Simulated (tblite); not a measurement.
## Geometry relaxation of C₄H₆F₃S (part 1 of 4)

C₄H₆F₃S, multiplicity 2, computed with GFN2-xTB geometry optimisation, gas phase (tblite 0.8.0).

It belongs to a series of runs on one base structure; here: H added to sp2 C.

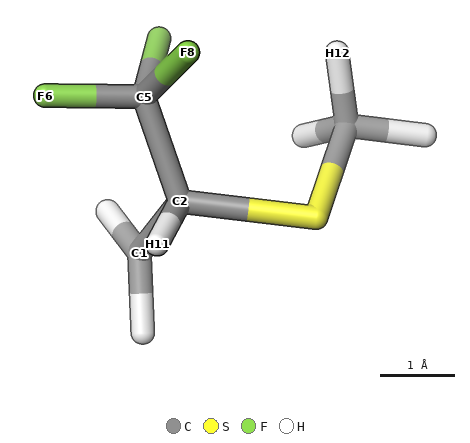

*The structure as given in the input (stick view, seen at a tilt; atoms are numbered from 1 in the order of the input).*

Bond lengths as drawn: C–C 1.50 to 1.53 Å, C–F 1.35 to 1.37 Å, C–H 1.08 to 1.10 Å and C–S 1.82 to 1.87 Å.

### Input
```
{"job": {"kind": "relax", "xc": "GFN2-xTB", "basis": "xTB"}, "charge": 0, "multiplicity": 2}
C     -0.587200    -1.590400    -0.494200
C     -0.671100    -0.484500     0.522700
S      1.011900    -0.380100     1.327900
C      1.922800     0.527400     0.038900
C     -1.257200     0.837500     0.021900
F     -2.556700     0.676900    -0.354200
F     -0.593100     1.310500    -1.072900
F     -1.224600     1.810600     0.964100
H     -0.479500    -2.622600    -0.177700
H     -0.617300    -1.358900    -1.548600
H     -1.336300    -0.842000     1.326500
H      1.584600     1.555000    -0.008000
H      2.978500     0.524400     0.326200
H      1.824400     0.035700    -0.929700
```

The first line tells a small driver script what to run in tblite; the rest is the geometry in Å.

Machine: 1 CPU thread, shared host.

Run as:
```bash
OMP_NUM_THREADS=1 python <driver script> task.json out
```

### The program's output
```
step      E/eV     max force
  0    -788.63988    1.824
  1    -788.72640    0.866
  2    -788.77406    0.466
  3    -788.78631    0.286
  4    -788.79855    0.274
  5    -788.80799    0.348
  6    -788.81520    0.211
  7    -788.81862    0.172
  8    -788.82181    0.171
  9    -788.82468    0.198
 10    -788.82720    0.125
 11    -788.82924    0.147
 12    -788.83148    0.155
 13    -788.83422    0.201
 14    -788.83663    0.165
 15    -788.83808    0.096
 16    -788.83904    0.084
 17    -788.83996    0.115
 18    -788.84099    0.123
 19    -788.84188    0.074
 20    -788.84256    0.073
 21    -788.84322    0.088
 22    -788.84400    0.121
 23    -788.84474    0.102
 24    -788.84529    0.049
 25    -788.84577    0.057
 26    -788.84635    0.082
 27    -788.84706    0.102
 28    -788.84765    0.067
 29    -788.84798    0.033
 30    -788.84814    0.026
 31    -788.84826    0.036
 32    -788.84839    0.029
 33    -788.84847    0.022
 34    -788.84854    0.024
 35    -788.84862    0.026
 36    -788.84875    0.035
 37    -788.84890    0.030
 38    -788.84903    0.033
 39    -788.84914    0.031
 40    -788.84925    0.027
 41    -788.84937    0.028
 42    -788.84949    0.025
 43    -788.84956    0.022
 44    -788.84960    0.018
 45    -788.84962    0.014
 46    -788.84965    0.014
 47    -788.84968    0.016
 48    -788.84970    0.014
 49    -788.84972    0.013
 50    -788.84975    0.012
 51    -788.84978    0.013
 52    -788.84981    0.015
 53    -788.84984    0.013
 54    -788.84986    0.013
 55    -788.84989    0.014
 56    -788.84992    0.016
 57    -788.84994    0.014
 58    -788.84996    0.011
 59    -788.84998    0.011
 60    -788.84999    0.010
 61    -788.85000    0.009
```

### Trajectory as extended XYZ (Å, eV, eV/Å), 57 of the 62 frames kept, from step=0 to step=61
```
14
Properties=species:S:1:pos:R:3:forces:R:3 step=0 energy=-788.63988
C    -0.5872   -1.5904   -0.4942   -0.2300   0.9600   0.3170
C    -0.6711   -0.4845    0.5227   -0.6840  -1.5760  -0.6130
S     1.0119   -0.3801    1.3279    0.0400   0.4160  -0.2360
C     1.9228    0.5274    0.0389    0.4500  -0.1300  -0.0280
C    -1.2572    0.8375    0.0219    0.3040  -0.0250  -0.3150
F    -2.5567    0.6769   -0.3542    0.8570   0.1920   0.2760
F    -0.5931    1.3105   -1.0729   -0.6340  -0.1300   0.6620
F    -1.2246    1.8106    0.9641   -0.0720  -0.5380  -0.6690
H    -0.4795   -2.6226   -0.1777   -0.0270   0.6140  -0.0120
H    -0.6173   -1.3589   -1.5486    0.1540  -0.0550   0.2530
H    -1.3363   -0.8420    1.3265    0.2810   0.2890   0.1040
H     1.5846    1.5550   -0.0080   -0.0890   0.0440   0.0120
H     2.9785    0.5244    0.3262   -0.2550  -0.0960   0.0470
H     1.8244    0.0357   -0.9297   -0.0950   0.0340   0.2010
14
Properties=species:S:1:pos:R:3:forces:R:3 step=1 energy=-788.72640
C    -0.5905   -1.5767   -0.4896   -0.2030   0.2030  -0.0100
C    -0.6808   -0.5071    0.5139   -0.5330  -0.5510  -0.4020
S     1.0125   -0.3741    1.3245    0.0710   0.3080  -0.1070
C     1.9292    0.5255    0.0385    0.0720   0.0830  -0.0550
C    -1.2528    0.8371    0.0174    0.2810  -0.4660  -0.0310
F    -2.5444    0.6797   -0.3502    0.4020   0.1110   0.1360
F    -0.6022    1.3086   -1.0635   -0.2920   0.0040   0.2220
F    -1.2257    1.8030    0.9546    0.0110  -0.3400  -0.3520
H    -0.4798   -2.6138   -0.1779   -0.0390   0.6580  -0.0420
H    -0.6151   -1.3597   -1.5450    0.1590   0.0240   0.1720
H    -1.3323   -0.8378    1.3280    0.1390   0.1440   0.2620
H     1.5833    1.5556   -0.0078   -0.0110  -0.0660   0.0000
H     2.9748    0.5231    0.3269    0.0130  -0.0980   0.1040
H     1.8231    0.0361   -0.9268   -0.0690  -0.0120   0.1030
14
Properties=species:S:1:pos:R:3:forces:R:3 step=2 energy=-788.77406
C    -0.5968   -1.5672   -0.4885   -0.2120  -0.1670  -0.2880
C    -0.6978   -0.5284    0.5007   -0.2680   0.2140   0.0360
S     1.0145   -0.3643    1.3207    0.0520   0.1730   0.0150
C     1.9330    0.5271    0.0369   -0.0510   0.1020  -0.0210
C    -1.2441    0.8248    0.0152    0.0760  -0.4490   0.1010
F    -2.5302    0.6834   -0.3455   -0.1000  -0.0330  -0.0130
F    -0.6126    1.3082   -1.0548    0.0880   0.0530  -0.1970
F    -1.2257    1.7917    0.9424    0.1310  -0.1910   0.0150
H    -0.4810   -2.5938   -0.1790   -0.0120   0.2820   0.0260
H    -0.6102   -1.3593   -1.5394    0.1620   0.1100  -0.0590
H    -1.3274   -0.8328    1.3354    0.0480   0.0260   0.3120
H     1.5826    1.5540   -0.0078    0.0140   0.0070  -0.0280
H     2.9741    0.5201    0.3298    0.1130  -0.0790   0.1010
H     1.8208    0.0360   -0.9232   -0.0430  -0.0470   0.0000
14
Properties=species:S:1:pos:R:3:forces:R:3 step=3 energy=-788.78631
C    -0.6018   -1.5663   -0.4925   -0.2250  -0.0430  -0.1280
C    -0.7063   -0.5316    0.4980   -0.0880   0.1440   0.0690
S     1.0158   -0.3590    1.3198    0.0020   0.1160   0.0340
C     1.9339    0.5287    0.0363   -0.0200   0.0740  -0.0120
C    -1.2409    0.8155    0.0158   -0.0420  -0.1660  -0.0060
F    -2.5278    0.6838   -0.3443   -0.1650  -0.0720  -0.0400
F    -0.6141    1.3087   -1.0553    0.1120  -0.0300  -0.1670
F    -1.2237    1.7856    0.9394    0.1590  -0.1780   0.0890
H    -0.4814   -2.5849   -0.1788    0.0050   0.0720   0.0510
H    -0.6064   -1.3575   -1.5390    0.1580   0.1390  -0.1930
H    -1.3252   -0.8309    1.3419    0.0300   0.0010   0.2790
H     1.5826    1.5541   -0.0082    0.0230   0.0470  -0.0400
H     2.9752    0.5181    0.3320    0.0820  -0.0640   0.0750
H     1.8196    0.0352   -0.9222   -0.0290  -0.0410  -0.0100
14
Properties=species:S:1:pos:R:3:forces:R:3 step=4 energy=-788.79855
C    -0.6121   -1.5643   -0.4977   -0.2150   0.0790  -0.0180
C    -0.7165   -0.5342    0.4962    0.0630  -0.0200   0.1080
S     1.0168   -0.3510    1.3195   -0.0530   0.0560   0.0420
C     1.9350    0.5316    0.0354    0.0430   0.0180  -0.0030
C    -1.2390    0.8044    0.0152   -0.1570   0.1710  -0.1320
F    -2.5283    0.6827   -0.3439   -0.1560  -0.0790  -0.0550
F    -0.6139    1.3078   -1.0583    0.0670  -0.1460  -0.0640
F    -1.2181    1.7750    0.9378    0.1560  -0.1450   0.1260
H    -0.4816   -2.5749   -0.1773    0.0150  -0.1040   0.0460
H    -0.5990   -1.3526   -1.5433    0.1470   0.1400  -0.1840
H    -1.3222   -0.8289    1.3544    0.0520   0.0020   0.1560
H     1.5829    1.5555   -0.0096    0.0400   0.0850  -0.0530
H     2.9776    0.5147    0.3358    0.0050  -0.0380   0.0270
H     1.8177    0.0337   -0.9212   -0.0070  -0.0190   0.0040
14
Properties=species:S:1:pos:R:3:forces:R:3 step=5 energy=-788.80799
C    -0.6248   -1.5615   -0.5030   -0.1660   0.0890   0.0700
C    -0.7242   -0.5368    0.4967    0.1240  -0.0990   0.0630
S     1.0167   -0.3431    1.3200   -0.0860   0.0160   0.0320
C     1.9367    0.5344    0.0346    0.0580  -0.0130   0.0060
C    -1.2402    0.7980    0.0123   -0.1770   0.2690  -0.1330
F    -2.5314    0.6804   -0.3445   -0.1120  -0.0420  -0.0600
F    -0.6126    1.3043   -1.0620    0.0050  -0.2040   0.0090
F    -1.2105    1.7634    0.9388    0.1140  -0.0730   0.1200
H    -0.4816   -2.5679   -0.1753    0.0070  -0.1450  -0.0060
H    -0.5900   -1.3459   -1.5497    0.1270   0.1220  -0.0850
H    -1.3184   -0.8269    1.3676    0.0710   0.0070   0.0330
H     1.5841    1.5581   -0.0118    0.0680   0.0820  -0.0600
H     2.9797    0.5111    0.3394   -0.0460  -0.0140  -0.0110
H     1.8159    0.0321   -0.9202    0.0130   0.0040   0.0220
14
Properties=species:S:1:pos:R:3:forces:R:3 step=7 energy=-788.81862
C    -0.6459   -1.5583   -0.5079   -0.0240  -0.0180   0.0590
C    -0.7292   -0.5403    0.4993    0.0230  -0.0150  -0.0400
S     1.0128   -0.3331    1.3218   -0.0680   0.0110  -0.0150
C     1.9397    0.5376    0.0341   -0.0110  -0.0070   0.0200
C    -1.2478    0.7969    0.0065   -0.0400   0.0090   0.0460
F    -2.5401    0.6771   -0.3481   -0.0090   0.0640  -0.0190
F    -0.6113    1.2916   -1.0670   -0.0740  -0.1470   0.0310
F    -1.1976    1.7485    0.9450   -0.0060   0.0450   0.0160
H    -0.4818   -2.5641   -0.1751   -0.0300  -0.0540  -0.1050
H    -0.5737   -1.3328   -1.5572    0.0780   0.0630   0.1400
H    -1.3106   -0.8245    1.3836    0.0680   0.0040  -0.0850
H     1.5894    1.5640   -0.0172    0.1000   0.0220  -0.0520
H     2.9807    0.5064    0.3431   -0.0350   0.0060  -0.0240
H     1.8148    0.0305   -0.9180    0.0290   0.0170   0.0290
14
Properties=species:S:1:pos:R:3:forces:R:3 step=8 energy=-788.82181
C    -0.6520   -1.5585   -0.5073    0.0270  -0.0580   0.0150
C    -0.7286   -0.5407    0.4995   -0.0500   0.0370  -0.0360
S     1.0095   -0.3307    1.3221   -0.0300   0.0310  -0.0290
C     1.9400    0.5382    0.0346   -0.0380   0.0090   0.0160
C    -1.2518    0.7981    0.0062    0.0240  -0.1210   0.1010
F    -2.5435    0.6780   -0.3500    0.0140   0.0880   0.0200
F    -0.6127    1.2835   -1.0677   -0.0640  -0.0730  -0.0010
F    -1.1943    1.7465    0.9480   -0.0460   0.0530  -0.0410
H    -0.4827   -2.5660   -0.1781   -0.0440  -0.0090  -0.1100
H    -0.5672   -1.3274   -1.5552    0.0640   0.0440   0.1520
H    -1.3066   -0.8240    1.3847    0.0340  -0.0110  -0.0560
H     1.5940    1.5663   -0.0203    0.0880   0.0040  -0.0400
H     2.9798    0.5056    0.3432    0.0010   0.0000  -0.0050
H     1.8155    0.0306   -0.9166    0.0220   0.0070   0.0140
14
Properties=species:S:1:pos:R:3:forces:R:3 step=9 energy=-788.82468
C    -0.6572   -1.5592   -0.5062    0.0640  -0.0690  -0.0170
C    -0.7290   -0.5410    0.4990   -0.0890   0.0490  -0.0050
S     1.0058   -0.3279    1.3218    0.0080   0.0460  -0.0280
C     1.9397    0.5388    0.0354   -0.0370   0.0200   0.0030
C    -1.2552    0.7976    0.0075    0.0530  -0.1630   0.0990
F    -2.5463    0.6804   -0.3513    0.0140   0.0880   0.0600
F    -0.6153    1.2744   -1.0681   -0.0350  -0.0060  -0.0310
F    -1.1920    1.7455    0.9499   -0.0660   0.0470  -0.0790
H    -0.4844   -2.5682   -0.1831   -0.0530   0.0050  -0.0930
H    -0.5599   -1.3215   -1.5508    0.0540   0.0330   0.1080
H    -1.3023   -0.8237    1.3847   -0.0160  -0.0350   0.0010
H     1.5999    1.5687   -0.0239    0.0640   0.0010  -0.0270
H     2.9790    0.5048    0.3431    0.0270  -0.0090   0.0150
H     1.8166    0.0309   -0.9151    0.0120  -0.0060  -0.0050
14
Properties=species:S:1:pos:R:3:forces:R:3 step=10 energy=-788.82720
C    -0.6614   -1.5602   -0.5052    0.0830  -0.0440  -0.0280
C    -0.7311   -0.5417    0.4984   -0.0840   0.0170   0.0380
S     1.0024   -0.3240    1.3210    0.0330   0.0500  -0.0130
C     1.9393    0.5397    0.0361   -0.0080   0.0230  -0.0170
C    -1.2577    0.7948    0.0097    0.0420  -0.1100   0.0430
F    -2.5486    0.6842   -0.3511   -0.0050   0.0630   0.0890
F    -0.6186    1.2653   -1.0688    0.0000   0.0340  -0.0440
F    -1.1909    1.7448    0.9500   -0.0630   0.0360  -0.0880
H    -0.4870   -2.5702   -0.1892   -0.0550  -0.0140  -0.0600
H    -0.5516   -1.3150   -1.5450    0.0480   0.0280   0.0320
H    -1.2984   -0.8240    1.3853   -0.0660  -0.0590   0.0570
H     1.6066    1.5712   -0.0280    0.0350   0.0080  -0.0160
H     2.9785    0.5037    0.3434    0.0360  -0.0180   0.0280
H     1.8177    0.0309   -0.9137    0.0030  -0.0150  -0.0200
14
Properties=species:S:1:pos:R:3:forces:R:3 step=11 energy=-788.82924
C    -0.6637   -1.5611   -0.5047    0.0850  -0.0020  -0.0140
C    -0.7345   -0.5431    0.4986   -0.0490  -0.0330   0.0660
S     1.0002   -0.3196    1.3201    0.0390   0.0420   0.0070
C     1.9393    0.5408    0.0363    0.0290   0.0190  -0.0340
C    -1.2591    0.7911    0.0118    0.0060  -0.0100  -0.0240
F    -2.5503    0.6884   -0.3493   -0.0310   0.0260   0.0940
F    -0.6215    1.2584   -1.0699    0.0230   0.0380  -0.0370
F    -1.1909    1.7444    0.9484   -0.0400   0.0290  -0.0710
H    -0.4901   -2.5720   -0.1953   -0.0530  -0.0440  -0.0300
H    -0.5436   -1.3090   -1.5401    0.0470   0.0270  -0.0350
H    -1.2965   -0.8253    1.3873   -0.0960  -0.0730   0.0840
H     1.6127    1.5735   -0.0316    0.0130   0.0190  -0.0100
H     2.9786    0.5024    0.3442    0.0280  -0.0220   0.0290
H     1.8186    0.0307   -0.9128    0.0000  -0.0160  -0.0270
14
Properties=species:S:1:pos:R:3:forces:R:3 step=12 energy=-788.83148
C    -0.6646   -1.5620   -0.5043    0.0770   0.0450   0.0080
C    -0.7392   -0.5455    0.4999   -0.0060  -0.0770   0.0760
S     0.9986   -0.3139    1.3193    0.0330   0.0300   0.0290
C     1.9400    0.5424    0.0357    0.0620   0.0090  -0.0430
C    -1.2605    0.7869    0.0134   -0.0370   0.0930  -0.0790
F    -2.5529    0.6934   -0.3454   -0.0550  -0.0190   0.0790
F    -0.6242    1.2515   -1.0717    0.0310   0.0200  -0.0140
F    -1.1916    1.7445    0.9451   -0.0020   0.0270  -0.0400
H    -0.4946   -2.5748   -0.2024   -0.0490  -0.0660  -0.0040
H    -0.5340   -1.3020   -1.5354    0.0460   0.0230  -0.0810
H    -1.2962   -0.8281    1.3911   -0.1070  -0.0760   0.0820
H     1.6195    1.5765   -0.0357   -0.0050   0.0240  -0.0070
H     2.9792    0.5004    0.3457    0.0130  -0.0230   0.0220
H     1.8197    0.0302   -0.9124    0.0010  -0.0120  -0.0280
14
Properties=species:S:1:pos:R:3:forces:R:3 step=13 energy=-788.83422
C    -0.6636   -1.5627   -0.5038    0.0640   0.0830   0.0280
C    -0.7454   -0.5494    0.5032    0.0300  -0.0910   0.0590
S     0.9973   -0.3062    1.3189    0.0180   0.0170   0.0450
C     1.9418    0.5446    0.0342    0.0780  -0.0040  -0.0410
C    -1.2630    0.7829    0.0144   -0.0730   0.1600  -0.0980
F    -2.5573    0.6995   -0.3389   -0.0680  -0.0690   0.0440
F    -0.6271    1.2431   -1.0744    0.0200  -0.0100   0.0180
F    -1.1927    1.7457    0.9402    0.0480   0.0280  -0.0020
H    -0.5015   -2.5795   -0.2119   -0.0470  -0.0570   0.0170
H    -0.5208   -1.2926   -1.5306    0.0430   0.0110  -0.0940
H    -1.2981   -0.8334    1.3973   -0.0940  -0.0640   0.0460
H     1.6283    1.5806   -0.0412   -0.0180   0.0190  -0.0050
H     2.9804    0.4976    0.3480   -0.0030  -0.0210   0.0090
H     1.8211    0.0293   -0.9124    0.0050  -0.0020  -0.0230
14
Properties=species:S:1:pos:R:3:forces:R:3 step=14 energy=-788.83663
C    -0.6606   -1.5628   -0.5031    0.0490   0.0860   0.0300
C    -0.7508   -0.5535    0.5075    0.0340  -0.0540   0.0190
S     0.9965   -0.2987    1.3193    0.0020   0.0130   0.0450
C     1.9445    0.5467    0.0320    0.0600  -0.0140  -0.0240
C    -1.2664    0.7812    0.0144   -0.0750   0.1350  -0.0590
F    -2.5629    0.7042   -0.3317   -0.0570  -0.0970   0.0050
F    -0.6294    1.2355   -1.0770   -0.0100  -0.0330   0.0400
F    -1.1933    1.7482    0.9353    0.0820   0.0280   0.0200
H    -0.5092   -2.5851   -0.2209   -0.0470  -0.0080   0.0230
H    -0.5078   -1.2838   -1.5272    0.0380  -0.0060  -0.0650
H    -1.3021   -0.8399    1.4035   -0.0600  -0.0400  -0.0110
H     1.6364    1.5845   -0.0464   -0.0210   0.0000  -0.0040
H     2.9817    0.4945    0.3503   -0.0070  -0.0170  -0.0060
H     1.8226    0.0285   -0.9130    0.0100   0.0070  -0.0150
14
Properties=species:S:1:pos:R:3:forces:R:3 step=15 energy=-788.83808
C    -0.6569   -1.5620   -0.5025    0.0360   0.0610   0.0150
C    -0.7532   -0.5557    0.5105    0.0140   0.0040  -0.0110
S     0.9965   -0.2947    1.3204   -0.0070   0.0160   0.0300
C     1.9468    0.5477    0.0303    0.0220  -0.0160  -0.0020
C    -1.2692    0.7820    0.0140   -0.0450   0.0490   0.0050
F    -2.5671    0.7051   -0.3274   -0.0300  -0.0900  -0.0110
F    -0.6305    1.2315   -1.0780   -0.0360  -0.0340   0.0360
F    -1.1926    1.7508    0.9327    0.0810   0.0230   0.0180
H    -0.5145   -2.5883   -0.2255   -0.0460   0.0420   0.0200
H    -0.5004   -1.2796   -1.5264    0.0350  -0.0160  -0.0230
H    -1.3061   -0.8446    1.4064   -0.0250  -0.0190  -0.0530
H     1.6402    1.5864   -0.0491   -0.0150  -0.0180  -0.0030
H     2.9827    0.4927    0.3515    0.0020  -0.0130  -0.0120
H     1.8237    0.0281   -0.9139    0.0130   0.0100  -0.0080
14
Properties=species:S:1:pos:R:3:forces:R:3 step=16 energy=-788.83904
C    -0.6535   -1.5605   -0.5021    0.0260   0.0320  -0.0090
C    -0.7539   -0.5562    0.5121   -0.0060   0.0480  -0.0220
S     0.9966   -0.2926    1.3217   -0.0100   0.0210   0.0140
C     1.9483    0.5478    0.0294   -0.0120  -0.0150   0.0140
C    -1.2714    0.7836    0.0139   -0.0080  -0.0320   0.0520
F    -2.5699    0.7033   -0.3253   -0.0030  -0.0630  -0.0060
F    -0.6315    1.2296   -1.0779   -0.0500  -0.0230   0.0170
F    -1.1907    1.7531    0.9317    0.0550   0.0150   0.0050
H    -0.5180   -2.5891   -0.2270   -0.0440   0.0700   0.0160
H    -0.4966   -1.2782   -1.5268    0.0340  -0.0170   0.0090
H    -1.3092   -0.8476    1.4066   -0.0010  -0.0050  -0.0710
H     1.6414    1.5868   -0.0503   -0.0070  -0.0280  -0.0030
H     2.9833    0.4915    0.3518    0.0120  -0.0100  -0.0140
H     1.8245    0.0281   -0.9148    0.0130   0.0080  -0.0030
14
Properties=species:S:1:pos:R:3:forces:R:3 step=17 energy=-788.83996
C    -0.6503   -1.5582   -0.5018    0.0140   0.0030  -0.0310
C    -0.7545   -0.5559    0.5130   -0.0120   0.0710  -0.0240
S     0.9965   -0.2903    1.3232   -0.0110   0.0220   0.0000
C     1.9495    0.5476    0.0288   -0.0340  -0.0120   0.0230
C    -1.2736    0.7846    0.0146    0.0250  -0.0850   0.0740
F    -2.5725    0.7004   -0.3236    0.0200  -0.0290   0.0120
F    -0.6334    1.2273   -1.0774   -0.0550  -0.0080  -0.0100
F    -1.1878    1.7551    0.9311    0.0160   0.0050  -0.0080
H    -0.5221   -2.5884   -0.2279   -0.0380   0.0790   0.0160
H    -0.4924   -1.2774   -1.5272    0.0350  -0.0120   0.0280
H    -1.3119   -0.8502    1.4055    0.0120   0.0020  -0.0690
H     1.6422    1.5866   -0.0514    0.0010  -0.0320  -0.0020
H     2.9841    0.4903    0.3517    0.0160  -0.0070  -0.0130
H     1.8254    0.0282   -0.9155    0.0110   0.0020   0.0030
14
Properties=species:S:1:pos:R:3:forces:R:3 step=19 energy=-788.84188
C    -0.6441   -1.5519   -0.5026   -0.0120  -0.0220  -0.0380
C    -0.7575   -0.5546    0.5142    0.0310   0.0350  -0.0060
S     0.9946   -0.2816    1.3264   -0.0150   0.0040  -0.0050
C     1.9516    0.5468    0.0284   -0.0310  -0.0080   0.0180
C    -1.2783    0.7827    0.0190    0.0490  -0.0520   0.0190
F    -2.5779    0.6937   -0.3172    0.0310   0.0230   0.0620
F    -0.6421    1.2184   -1.0775   -0.0370   0.0220  -0.0580
F    -1.1804    1.7588    0.9284   -0.0560  -0.0150  -0.0100
H    -0.5348   -2.5835   -0.2309   -0.0200   0.0350   0.0250
H    -0.4765   -1.2728   -1.5260    0.0400   0.0100   0.0100
H    -1.3167   -0.8569    1.4013    0.0140   0.0030  -0.0260
H     1.6467    1.5859   -0.0556    0.0060  -0.0170   0.0030
H     2.9863    0.4862    0.3515    0.0010   0.0010  -0.0090
H     1.8283    0.0283   -0.9165   -0.0030  -0.0180   0.0150
```

Run time: the GFN2-xTB geometry optimisation behind this (14 atoms in its input) took 0.32 s of wall time on one thread of Arm Neoverse V2, with a peak memory of 0.18 GiB. The machine was shared with other jobs, which can slow a run.
